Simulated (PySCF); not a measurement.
# C₂H₈N₂OSi: core binding energies at several levels of theory

Aim: compute the core binding energies of C₂H₈N₂OSi (`CN[SiH2]C(N)=O`) at several levels, and see how far they spread and what each costs.

Computed with PySCF 2.14.0, with density-fitted response routines of our own, on a single molecule in the gas phase. Atoms are numbered from 0 throughout.

## (1) Starting geometry

14 atoms, charge 0, multiplicity 1; geometry from: GFN2-xTB. The atoms were then displaced at random by about 0.01 Å, so the start is not that level's minimum.

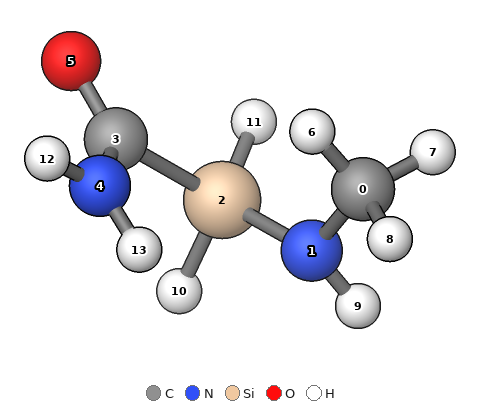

As it starts; carbon grey, nitrogen blue, silicon light orange, oxygen red, hydrogen white, atoms numbered; sticks join atoms by distance.

## (2) Optimising the geometry at PBE0-D3(BJ)/def2-SVP

The job: settings as JSON, then the geometry in Å.

```
{"job": {"xc": "PBE0", "basis": "def2-SVP", "d3": "d3bj", "grid": 1, "shake": 0.01, "kind": "geom"}, "charge": 0, "multiplicity": 1}
C     -1.389630     1.083790     0.493510
N     -0.610880     0.783530    -0.674260
Si     0.000430    -0.791100    -1.002760
C      1.079100    -1.246140     0.560790
N      1.684860    -0.235110     1.168820
O      1.133050    -2.386390     0.971190
H     -1.050620     0.519980     1.335930
H     -2.456950     0.897230     0.334210
H     -1.309970     2.175410     0.749910
H     -0.904710     1.326590    -1.461630
H      0.891780    -0.577180    -2.136080
H     -0.927200    -1.875460    -1.223120
H      2.244970    -0.400810     1.971190
H      1.608620     0.710580     0.829850
```

The run is started by

```sh
$ OMP_NUM_THREADS=1 python probes_run.py task.json out
```

One launch serves the whole session: the jobs run in the order shown.

The log of the run:

```text
step   0  E = -554.56456932  max force = 0.030756
step   1  E = -554.57110083  max force = 0.008746
step   2  E = -554.57144625  max force = 0.002963
step   3  E = -554.57169886  max force = 0.003425
step   4  E = -554.57192146  max force = 0.003451
step   5  E = -554.57220122  max force = 0.004604
step   6  E = -554.57231485  max force = 0.002397
step   7  E = -554.57238724  max force = 0.000747
step   8  E = -554.57240943  max force = 0.000685
step   9  E = -554.57241869  max force = 0.000437
optimisation converged
```

Wall time 84 s (1 thread of Arm Neoverse V2, shared host); peak memory 0.49 GiB.

Along the way:

| step | energy from step 0 (eV) | largest force component (eV/Å) |
| --- | --- | --- |
| 0 | 0.0000 | 1.5815 |
| 1 | -0.1777 | 0.4497 |
| 2 | -0.1871 | 0.1524 |
| 3 | -0.1940 | 0.1761 |
| 4 | -0.2001 | 0.1775 |
| 5 | -0.2077 | 0.2367 |
| 6 | -0.2108 | 0.1233 |
| 7 | -0.2127 | 0.0384 |
| 8 | -0.2133 | 0.0352 |
| 9 | -0.2136 | 0.0225 |

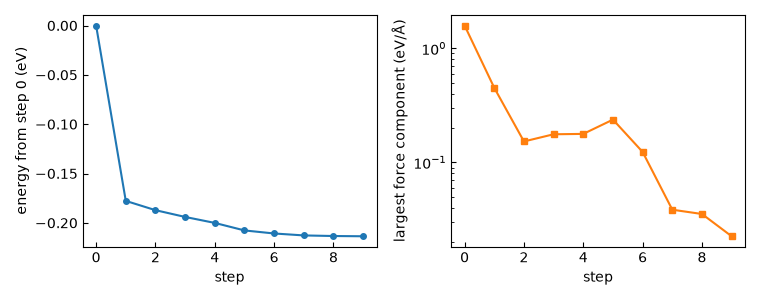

Energy and force, step by step.

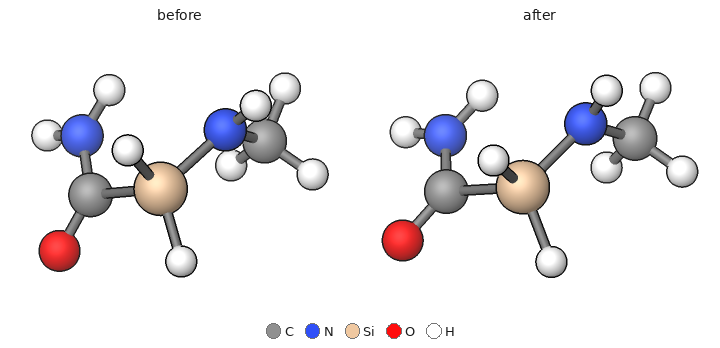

Before and after, at one scale.

Distances of close pairs at the start and the end, largest changes first:

| bond | before (Å) | after (Å) | change (Å) |
| --- | --- | --- | --- |
| Si2–H11 | 1.444 | 1.495 | +0.051 |
| Si2–H10 | 1.458 | 1.492 | +0.034 |
| C0–H6 | 1.069 | 1.102 | +0.033 |
| C3–N4 | 1.326 | 1.357 | +0.031 |
| Si2–C3 | 1.953 | 1.927 | -0.027 |
| N1–Si2 | 1.721 | 1.743 | +0.022 |
| N4–H12 | 0.992 | 1.014 | +0.022 |
| C0–H8 | 1.124 | 1.103 | -0.022 |

The end geometry stands in the next job.

| at the end point | value |
| --- | --- |
| point group (found at 0.08 Å tolerance) | C1 |
| rotational constants (GHz, main isotopes) | 4.786, 1.835, 1.502 |
| dipole moment (D) | 4.58 |

## (3) X-ray photoelectron lines: SCAN, X2C

The job: settings as JSON, then the geometry in Å.

```
{"job": {"kind": "xps"}, "charge": 0, "multiplicity": 1}
C     -1.586862     0.836937     0.680990
N     -0.619168     0.528135    -0.351020
Si    -0.071812    -1.099273    -0.651513
C      1.130857    -1.601245     0.767385
N      1.580260    -0.561034     1.514677
O      1.459504    -2.759819     0.942474
H     -1.371299     0.242141     1.583127
H     -2.635958     0.626978     0.396247
H     -1.527693     1.896812     0.979296
H     -0.679431     1.144605    -1.154458
H      0.667770    -1.079073    -1.946872
H     -1.154283    -2.129792    -0.697618
H      2.250518    -0.724037     2.258061
H      1.295518     0.381877     1.279141
```

Method: delta-SCF UKS SCAN, pcX-2 on the ionised atom, pcseg-1 elsewhere, spin-free X2C.

The log of the run:

```text
ground state, core basis on atom 0 (C), 159 functions
  cycle   1  E = -555.64108112  |g| = 8.41e-01
  cycle   2  E = -554.65428078  |g| = 2.20e+00
  cycle   3  E = -555.75607030  |g| = 4.03e-01
  cycle   4  E = -555.78867997  |g| = 1.52e-01
  cycle   5  E = -555.79373140  |g| = 3.57e-02
  cycle   6  E = -555.79402867  |g| = 1.13e-02
  cycle   7  E = -555.79406025  |g| = 2.04e-03
  cycle   8  E = -555.79406383  |g| = 5.43e-04
  cycle   9  E = -555.79405971  |g| = 1.81e-04
  E(ground) = -555.84120232 Eh
hole in C 1s of atom 0
  cycle   1  E = -544.51329064  |g| = 1.50e+00
  cycle   2  E = -540.84668676  |g| = 2.80e+00
  cycle   3  E = -544.50600951  |g| = 1.07e+00
  cycle   4  E = -544.95499319  |g| = 5.21e-01
  cycle   5  E = -545.01976224  |g| = 3.22e-01
  cycle   6  E = -545.06257683  |g| = 1.04e-01
  cycle   7  E = -545.06683768  |g| = 2.52e-02
  cycle   8  E = -545.06711988  |g| = 9.32e-03
  cycle   9  E = -545.06716646  |g| = 3.35e-03
  cycle  10  E = -545.06717373  |g| = 2.13e-03
  cycle  11  E = -545.06717663  |g| = 1.04e-03
  cycle  12  E = -545.06717783  |g| = 3.10e-04
  E(ion) = -545.11302986 Eh   <S^2> = 0.7708   hole on atom = 1.000   binding energy = 291.928 eV
ground state, core basis on atom 1 (N), 159 functions
  cycle   1  E = -555.80875838  |g| = 7.44e-02
  cycle   2  E = -555.80869661  |g| = 2.76e-02
  cycle   3  E = -555.80864372  |g| = 3.24e-02
  cycle   4  E = -555.80885057  |g| = 6.06e-03
  cycle   5  E = -555.80885733  |g| = 1.83e-03
  cycle   6  E = -555.80886039  |g| = 4.56e-04
  E(ground) = -555.85416304 Eh
hole in N 1s of atom 1
  cycle   1  E = -540.22477515  |g| = 1.87e+00
  cycle   2  E = -537.40121115  |g| = 2.73e+00
  cycle   3  E = -540.31372750  |g| = 1.14e+00
  cycle   4  E = -540.77213613  |g| = 6.26e-01
  cycle   5  E = -540.89240607  |g| = 3.06e-01
  cycle   6  E = -540.93299940  |g| = 6.65e-02
  cycle   7  E = -540.93518670  |g| = 1.49e-02
  cycle   8  E = -540.93528102  |g| = 7.30e-03
  cycle   9  E = -540.93530215  |g| = 2.22e-03
  cycle  10  E = -540.93530516  |g| = 7.72e-04
  cycle  11  E = -540.93530569  |g| = 2.26e-04
  E(ion) = -540.97977156 Eh   <S^2> = 0.7651   hole on atom = 1.000   binding energy = 404.753 eV
ground state, core basis on atom 2 (Si), 170 functions
  cycle   1  E = -555.89214963  |g| = 2.87e-01
  cycle   2  E = -555.89211977  |g| = 4.46e-02
  cycle   3  E = -555.89141949  |g| = 6.88e-02
  cycle   4  E = -555.89221799  |g| = 2.74e-02
  cycle   5  E = -555.89236208  |g| = 4.12e-03
  cycle   6  E = -555.89236416  |g| = 6.71e-04
  cycle   7  E = -555.89236436  |g| = 1.04e-04
  E(ground) = -555.89813443 Eh
hole in Si 1s of atom 2
  cycle   1  E = -486.95903837  |g| = 4.35e+00
  cycle   2  E = -486.70989864  |g| = 2.33e+00
  cycle   3  E = -487.24088723  |g| = 1.24e+00
  cycle   4  E = -487.81511795  |g| = 7.10e-01
  cycle   5  E = -487.94663900  |g| = 3.83e-01
  cycle   6  E = -488.00989413  |g| = 1.31e-01
  cycle   7  E = -488.01722594  |g| = 3.56e-02
  cycle   8  E = -488.01780574  |g| = 1.23e-02
  cycle   9  E = -488.01787691  |g| = 4.10e-03
  cycle  10  E = -488.01788348  |g| = 1.68e-03
  cycle  11  E = -488.01788425  |g| = 3.18e-04
  E(ion) = -488.03199017 Eh   <S^2> = 0.7524   hole on atom = 1.000   binding energy = 1846.732 eV
hole in Si 2p of atom 2
  cycle   1  E = -551.61880744  |g| = 1.24e+00
  cycle   2  E = -551.28843465  |g| = 1.29e+00
  cycle   3  E = -551.77386383  |g| = 6.20e-01
  cycle   4  E = -551.91517274  |g| = 2.59e-01
  cycle   5  E = -551.93446808  |g| = 1.34e-01
  cycle   6  E = -551.94246107  |g| = 4.23e-02
  cycle   7  E = -551.94331024  |g| = 9.22e-03
  cycle   8  E = -551.94334447  |g| = 4.15e-03
  cycle   9  E = -551.94335174  |g| = 1.39e-03
  cycle  10  E = -551.94335169  |g| = 3.60e-04
  E(ion) = -551.96055707 Eh   <S^2> = 0.7518   hole on atom = 1.002   binding energy = 107.147 eV
  2p3/2 = 106.919 eV   2p1/2 = 107.542 eV
ground state, core basis on atom 3 (C), 159 functions
  cycle   1  E = -555.80017154  |g| = 6.08e-02
  cycle   2  E = -555.80022750  |g| = 1.96e-02
  cycle   3  E = -555.80026042  |g| = 1.83e-02
  cycle   4  E = -555.80032533  |g| = 9.74e-03
  cycle   5  E = -555.80034424  |g| = 2.11e-03
  cycle   6  E = -555.80034286  |g| = 4.45e-04
  E(ground) = -555.84757803 Eh
hole in C 1s of atom 3
  cycle   1  E = -544.47293438  |g| = 1.51e+00
  cycle   2  E = -542.09770842  |g| = 2.39e+00
  cycle   3  E = -544.60748812  |g| = 9.01e-01
  cycle   4  E = -544.86284386  |g| = 6.27e-01
  cycle   5  E = -544.90122224  |g| = 5.38e-01
  cycle   6  E = -545.02637724  |g| = 1.10e-01
  cycle   7  E = -545.03180123  |g| = 2.46e-02
  cycle   8  E = -545.03208787  |g| = 7.99e-03
  cycle   9  E = -545.03211868  |g| = 3.01e-03
  cycle  10  E = -545.03212576  |g| = 1.44e-03
  cycle  11  E = -545.03212815  |g| = 8.29e-04
  cycle  12  E = -545.03212994  |g| = 3.58e-04
  E(ion) = -545.07828386 Eh   <S^2> = 0.7782   hole on atom = 1.000   binding energy = 293.047 eV
ground state, core basis on atom 4 (N), 159 functions
  cycle   1  E = -555.80717818  |g| = 7.52e-02
  cycle   2  E = -555.80698133  |g| = 3.86e-02
  cycle   3  E = -555.80664343  |g| = 5.64e-02
  cycle   4  E = -555.80722526  |g| = 1.43e-02
  cycle   5  E = -555.80727007  |g| = 6.83e-04
  cycle   6  E = -555.80727006  |g| = 1.90e-04
  E(ground) = -555.85250867 Eh
hole in N 1s of atom 4
  cycle   1  E = -540.19752870  |g| = 1.86e+00
  cycle   2  E = -538.25840516  |g| = 2.66e+00
  cycle   3  E = -540.52257397  |g| = 9.20e-01
  cycle   4  E = -540.69386497  |g| = 7.10e-01
  cycle   5  E = -540.87063358  |g| = 2.40e-01
  cycle   6  E = -540.89318623  |g| = 9.37e-02
  cycle   7  E = -540.89696167  |g| = 1.21e-02
  cycle   8  E = -540.89703709  |g| = 3.91e-03
  cycle   9  E = -540.89704690  |g| = 1.49e-03
  cycle  10  E = -540.89704852  |g| = 6.79e-04
  cycle  11  E = -540.89704749  |g| = 2.25e-04
  E(ion) = -540.94109013 Eh   <S^2> = 0.7648   hole on atom = 1.000   binding energy = 405.760 eV
ground state, core basis on atom 5 (O), 159 functions
  cycle   1  E = -555.82293810  |g| = 9.86e-02
  cycle   2  E = -555.82110006  |g| = 1.06e-01
  cycle   3  E = -555.82184727  |g| = 8.49e-02
  cycle   4  E = -555.82321677  |g| = 1.09e-02
  cycle   5  E = -555.82324539  |g| = 1.23e-03
  cycle   6  E = -555.82324520  |g| = 4.95e-04
  E(ground) = -555.86802949 Eh
hole in O 1s of atom 5
  cycle   1  E = -535.25714212  |g| = 2.22e+00
  cycle   2  E = -533.56396412  |g| = 2.44e+00
  cycle   3  E = -535.44224295  |g| = 1.11e+00
  cycle   4  E = -536.05721013  |g| = 3.28e-01
  cycle   5  E = -536.08783937  |g| = 1.26e-01
  cycle   6  E = -536.09354415  |g| = 5.42e-02
  cycle   7  E = -536.09476506  |g| = 1.68e-02
  cycle   8  E = -536.09487251  |g| = 8.52e-03
  cycle   9  E = -536.09490798  |g| = 1.60e-03
  cycle  10  E = -536.09491152  |g| = 8.65e-04
  cycle  11  E = -536.09491183  |g| = 4.57e-04
  E(ion) = -536.14163185 Eh   <S^2> = 0.7656   hole on atom = 1.000   binding energy = 536.783 eV
```

Wall time 58 s (1 thread of Arm Neoverse V2, shared host); peak memory 0.67 GiB.

The holes in one table. −ε is the ground-state orbital energy:

| hole | stands for | environment | ΔSCF (eV; 2p as the shell's mean) | −ε (eV) | ⟨S²⟩ |
| --- | --- | --- | --- | --- | --- |
| C1s on C0 | C0 | methyl carbon bonded to N | 291.93 | 274.6 | 0.771 |
| N1s on N1 | N1 | nitrogen bonded to C, Si, H | 404.75 | 385.9 | 0.765 |
| Si1s on Si2 | Si2 | silicon bonded to C, N, 2 H | 1846.73 | 1793.6 | 0.752 |
| Si2p on Si2 | Si2 | silicon bonded to C, N, 2 H | 107.13 | 96.4 | 0.752 |
| C1s on C3 | C3 | carbonyl carbon | 293.05 | 275.9 | 0.778 |
| N1s on N4 | N4 | amide-type nitrogen | 405.76 | 386.6 | 0.765 |
| O1s on O5 | O5 | amide-type carbonyl oxygen | 536.78 | 515.6 | 0.766 |

With the spin-orbit splitting: Si2 2p3/2 106.92, 2p1/2 107.54 eV. The table gives each 2p level as the mean over the whole 2p shell (two parts 2p3/2, one part 2p1/2), which differs a little from the single hole in the log.

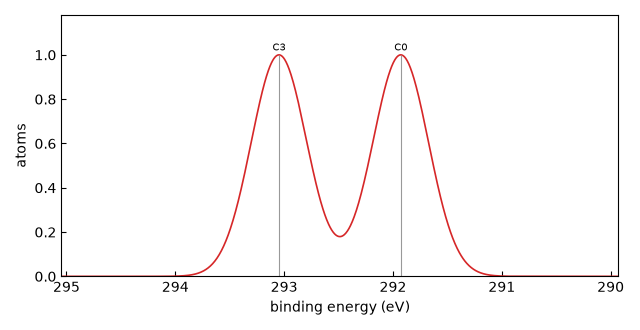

The C1s photoelectron lines, weighted by the number of atoms. Lines are broadened to a width of 0.60 eV (Gaussian).

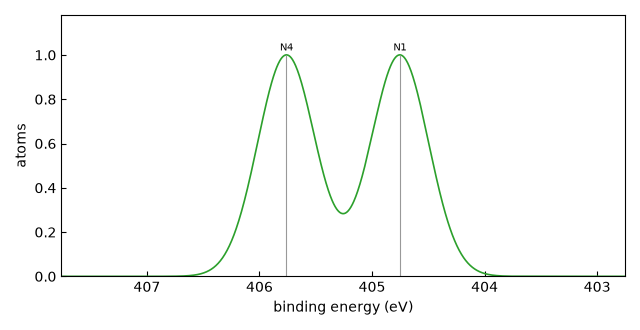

The N1s photoelectron lines, weighted by the number of atoms. Lines are broadened to a width of 0.60 eV (Gaussian).

## (4) Core-electron binding energies: B3LYP, X2C

Settings changed since step 3:

```diff
@@ -1,2 +1,2 @@
-{"job": {"kind": "xps"}, "charge": 0, "multiplicity": 1}
+{"job": {"kind": "xps", "xc": "B3LYP"}, "charge": 0, "multiplicity": 1}
 C     -1.586862     0.836937     0.680990
```

Method: delta-SCF UKS B3LYP, pcX-2 on the ionised atom, pcseg-1 elsewhere, spin-free X2C.

The log of the run:

```text
ground state, core basis on atom 0 (C), 159 functions
  cycle   1  E = -555.79069203  |g| = 8.60e-01
  cycle   2  E = -555.02780774  |g| = 2.05e+00
  cycle   3  E = -555.93048029  |g| = 2.77e-01
  cycle   4  E = -555.94392399  |g| = 1.32e-01
  cycle   5  E = -555.94754726  |g| = 2.21e-02
  cycle   6  E = -555.94765071  |g| = 7.39e-03
  cycle   7  E = -555.94766268  |g| = 1.56e-03
  cycle   8  E = -555.94766280  |g| = 5.73e-04
  cycle   9  E = -555.94766290  |g| = 1.97e-04
  E(ground) = -555.94755077 Eh
hole in C 1s of atom 0
  cycle   1  E = -544.66971293  |g| = 1.51e+00
  cycle   2  E = -542.06314213  |g| = 2.50e+00
  cycle   3  E = -544.77812666  |g| = 9.77e-01
  cycle   4  E = -545.14950072  |g| = 4.10e-01
  cycle   5  E = -545.19812480  |g| = 2.08e-01
  cycle   6  E = -545.21456613  |g| = 7.18e-02
  cycle   7  E = -545.21659793  |g| = 1.57e-02
  cycle   8  E = -545.21670121  |g| = 4.79e-03
  cycle   9  E = -545.21671384  |g| = 1.42e-03
  cycle  10  E = -545.21671537  |g| = 7.69e-04
  cycle  11  E = -545.21671625  |g| = 3.20e-04
  E(ion) = -545.21651725 Eh   <S^2> = 0.7603   hole on atom = 1.000   binding energy = 292.006 eV
ground state, core basis on atom 1 (N), 159 functions
  cycle   1  E = -555.96076451  |g| = 5.31e-02
  cycle   2  E = -555.96069991  |g| = 2.51e-02
  cycle   3  E = -555.96068480  |g| = 2.64e-02
  cycle   4  E = -555.96082398  |g| = 3.56e-03
  cycle   5  E = -555.96082734  |g| = 8.64e-04
  cycle   6  E = -555.96082667  |g| = 1.02e-04
  E(ground) = -555.96055520 Eh
hole in N 1s of atom 1
  cycle   1  E = -540.38754398  |g| = 1.88e+00
  cycle   2  E = -539.50631165  |g| = 2.21e+00
  cycle   3  E = -540.94405545  |g| = 5.90e-01
  cycle   4  E = -540.92185645  |g| = 6.43e-01
  cycle   5  E = -541.08548675  |g| = 9.80e-02
  cycle   6  E = -541.08913162  |g| = 3.23e-02
  cycle   7  E = -541.08964590  |g| = 5.04e-03
  cycle   8  E = -541.08966019  |g| = 1.03e-03
  cycle   9  E = -541.08966118  |g| = 6.10e-04
  cycle  10  E = -541.08966042  |g| = 2.37e-04
  E(ion) = -541.08925270 Eh   <S^2> = 0.7588   hole on atom = 1.000   binding energy = 404.669 eV
ground state, core basis on atom 2 (Si), 170 functions
  cycle   1  E = -556.01827530  |g| = 1.65e-01
  cycle   2  E = -556.01833521  |g| = 4.20e-02
  cycle   3  E = -556.01828938  |g| = 3.68e-02
  cycle   4  E = -556.01848670  |g| = 1.70e-02
  cycle   5  E = -556.01853726  |g| = 3.34e-03
  cycle   6  E = -556.01854020  |g| = 4.35e-04
  E(ground) = -556.01821132 Eh
hole in Si 1s of atom 2
  cycle   1  E = -487.12268128  |g| = 4.39e+00
  cycle   2  E = -487.29405744  |g| = 2.11e+00
  cycle   3  E = -487.81141333  |g| = 9.14e-01
  cycle   4  E = -488.06672811  |g| = 5.84e-01
  cycle   5  E = -488.17757754  |g| = 2.22e-01
  cycle   6  E = -488.19773112  |g| = 7.02e-02
  cycle   7  E = -488.19976321  |g| = 1.53e-02
  cycle   8  E = -488.19987005  |g| = 4.93e-03
  cycle   9  E = -488.19988142  |g| = 9.87e-04
  cycle  10  E = -488.19988268  |g| = 4.98e-04
  E(ion) = -488.19953884 Eh   <S^2> = 0.7518   hole on atom = 1.000   binding energy = 1845.440 eV
hole in Si 2p of atom 2
  cycle   1  E = -551.75205598  |g| = 1.23e+00
  cycle   2  E = -551.66470563  |g| = 1.09e+00
  cycle   3  E = -552.00697694  |g| = 4.17e-01
  cycle   4  E = -552.06774768  |g| = 1.78e-01
  cycle   5  E = -552.07757903  |g| = 7.61e-02
  cycle   6  E = -552.07995898  |g| = 2.30e-02
  cycle   7  E = -552.08019953  |g| = 3.78e-03
  cycle   8  E = -552.08020635  |g| = 1.10e-03
  cycle   9  E = -552.08020733  |g| = 4.83e-04
  E(ion) = -552.07984512 Eh   <S^2> = 0.7521   hole on atom = 1.002   binding energy = 107.168 eV
  2p3/2 = 106.944 eV   2p1/2 = 107.563 eV
ground state, core basis on atom 3 (C), 159 functions
  cycle   1  E = -555.95304588  |g| = 5.02e-02
  cycle   2  E = -555.95281407  |g| = 4.66e-02
  cycle   3  E = -555.95313738  |g| = 2.64e-02
  cycle   4  E = -555.95324538  |g| = 1.04e-02
  cycle   5  E = -555.95326786  |g| = 1.66e-03
  cycle   6  E = -555.95326956  |g| = 2.38e-04
  E(ground) = -555.95290575 Eh
hole in C 1s of atom 3
  cycle   1  E = -544.63009772  |g| = 1.51e+00
  cycle   2  E = -542.42435963  |g| = 2.33e+00
  cycle   3  E = -544.81392201  |g| = 8.50e-01
  cycle   4  E = -545.08110067  |g| = 4.97e-01
  cycle   5  E = -545.11888180  |g| = 3.84e-01
  cycle   6  E = -545.17633917  |g| = 9.93e-02
  cycle   7  E = -545.18069894  |g| = 1.47e-02
  cycle   8  E = -545.18079261  |g| = 5.73e-03
  cycle   9  E = -545.18081286  |g| = 1.74e-03
  cycle  10  E = -545.18081959  |g| = 1.10e-03
  cycle  11  E = -545.18082334  |g| = 7.29e-04
  cycle  12  E = -545.18082617  |g| = 4.09e-04
  E(ion) = -545.18052452 Eh   <S^2> = 0.7657   hole on atom = 1.000   binding energy = 293.131 eV
ground state, core basis on atom 4 (N), 159 functions
  cycle   1  E = -555.95915161  |g| = 5.50e-02
  cycle   2  E = -555.95904581  |g| = 3.05e-02
  cycle   3  E = -555.95906787  |g| = 2.86e-02
  cycle   4  E = -555.95922501  |g| = 8.26e-03
  cycle   5  E = -555.95923722  |g| = 5.58e-04
  cycle   6  E = -555.95923867  |g| = 1.35e-04
  E(ground) = -555.95882262 Eh
hole in N 1s of atom 4
  cycle   1  E = -540.35776531  |g| = 1.87e+00
  cycle   2  E = -539.31493124  |g| = 2.34e+00
  cycle   3  E = -540.83881826  |g| = 7.27e-01
  cycle   4  E = -540.92779044  |g| = 5.67e-01
  cycle   5  E = -541.04605436  |g| = 9.79e-02
  cycle   6  E = -541.04896730  |g| = 5.30e-02
  cycle   7  E = -541.05013802  |g| = 5.10e-03
  cycle   8  E = -541.05015144  |g| = 1.85e-03
  cycle   9  E = -541.05015255  |g| = 5.72e-04
  cycle  10  E = -541.05015172  |g| = 2.70e-04
  E(ion) = -541.04978095 Eh   <S^2> = 0.7587   hole on atom = 1.000   binding energy = 405.696 eV
ground state, core basis on atom 5 (O), 159 functions
  cycle   1  E = -555.97557794  |g| = 6.95e-02
  cycle   2  E = -555.97494862  |g| = 6.57e-02
  cycle   3  E = -555.97528053  |g| = 4.98e-02
  cycle   4  E = -555.97573665  |g| = 3.09e-03
  cycle   5  E = -555.97573926  |g| = 5.30e-04
  cycle   6  E = -555.97573901  |g| = 1.08e-04
  E(ground) = -555.97540543 Eh
hole in O 1s of atom 5
  cycle   1  E = -535.42327920  |g| = 2.24e+00
  cycle   2  E = -534.90544921  |g| = 2.25e+00
  cycle   3  E = -536.14021735  |g| = 5.30e-01
  cycle   4  E = -536.15671945  |g| = 4.67e-01
  cycle   5  E = -536.25500990  |g| = 4.80e-02
  cycle   6  E = -536.25571643  |g| = 2.39e-02
  cycle   7  E = -536.25596950  |g| = 5.40e-03
  cycle   8  E = -536.25598271  |g| = 1.73e-03
  cycle   9  E = -536.25598500  |g| = 5.10e-04
  cycle  10  E = -536.25598541  |g| = 2.23e-04
  E(ion) = -536.25571886 Eh   <S^2> = 0.7581   hole on atom = 1.000   binding energy = 536.600 eV
```

It took 68 s on 1 thread of Arm Neoverse V2, shared host; peak memory 0.81 GiB.

The holes in one table. −ε is the ground-state orbital energy:

| hole | stands for | environment | ΔSCF (eV; 2p as the shell's mean) | −ε (eV) | ⟨S²⟩ |
| --- | --- | --- | --- | --- | --- |
| C1s on C0 | C0 | methyl carbon bonded to N | 292.01 | 278.0 | 0.760 |
| N1s on N1 | N1 | nitrogen bonded to C, Si, H | 404.67 | 389.6 | 0.759 |
| Si1s on Si2 | Si2 | silicon bonded to C, N, 2 H | 1845.44 | 1803.1 | 0.752 |
| Si2p on Si2 | Si2 | silicon bonded to C, N, 2 H | 107.15 | 99.0 | 0.752 |
| C1s on C3 | C3 | carbonyl carbon | 293.13 | 279.2 | 0.766 |
| N1s on N4 | N4 | amide-type nitrogen | 405.70 | 390.4 | 0.759 |
| O1s on O5 | O5 | amide-type carbonyl oxygen | 536.60 | 519.9 | 0.758 |

With the spin-orbit splitting: Si2 2p3/2 106.94, 2p1/2 107.56 eV. The table gives each 2p level as the mean over the whole 2p shell (two parts 2p3/2, one part 2p1/2), which differs a little from the single hole in the log.

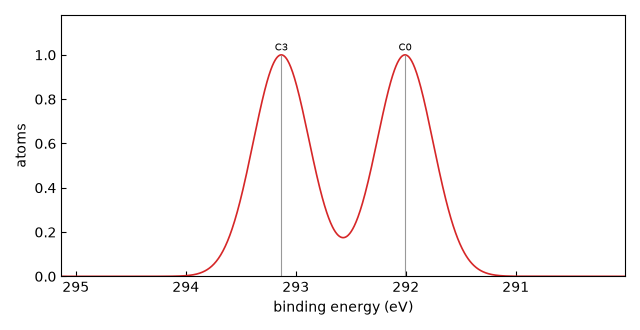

The C1s photoelectron lines, weighted by the number of atoms. Lines are broadened to a width of 0.60 eV (Gaussian).

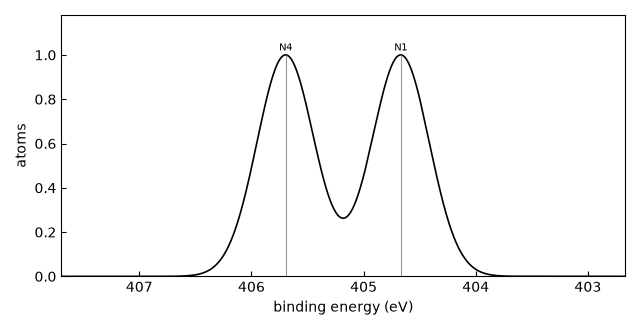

The N1s photoelectron lines, weighted by the number of atoms. Lines are broadened to a width of 0.60 eV (Gaussian).

(Continued in part 2 of 4.)
